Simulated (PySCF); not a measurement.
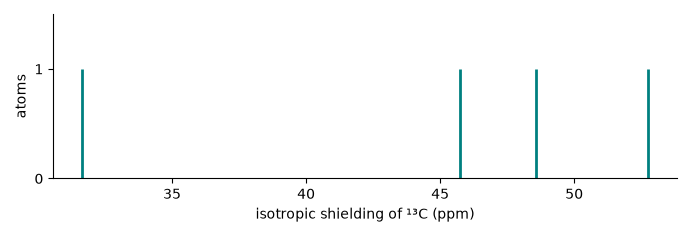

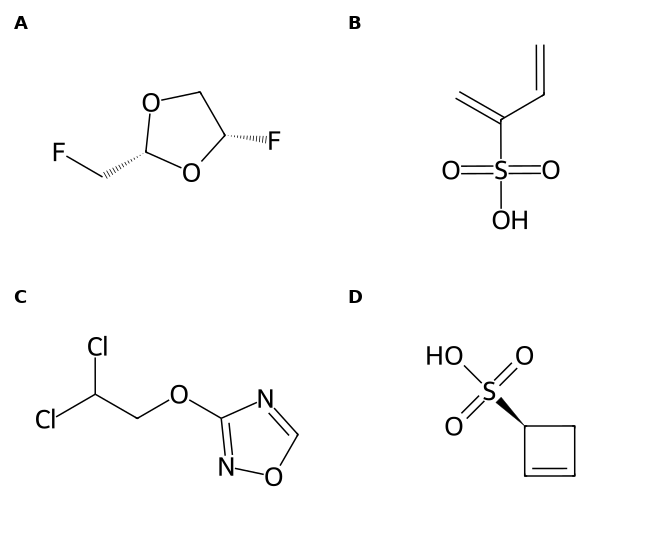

The sticks are computed shieldings of one of the molecules, for one fixed geometry (PBE0-D3(BJ)/def2-SVP) without averaging over rotations. Low shielding means a high chemical shift. Method: GIAO PBE0/pcSseg-1 NMR shielding, non-relativistic, IEF-PCM water (PySCF 2.14.0).

Question: Which molecule gives this pattern?

Answer: B, `C=CC(=C)S(=O)(=O)O`. Its 4 C atoms give lines at 31.6, 45.7, 48.6, 52.8 ppm.

Time and hardware: 4 timed runs behind this (PBE0/pcSseg-1 NMR shielding; inputs of 14 atoms) took 26 to 81 s of wall time each, on one thread (processor not recorded).
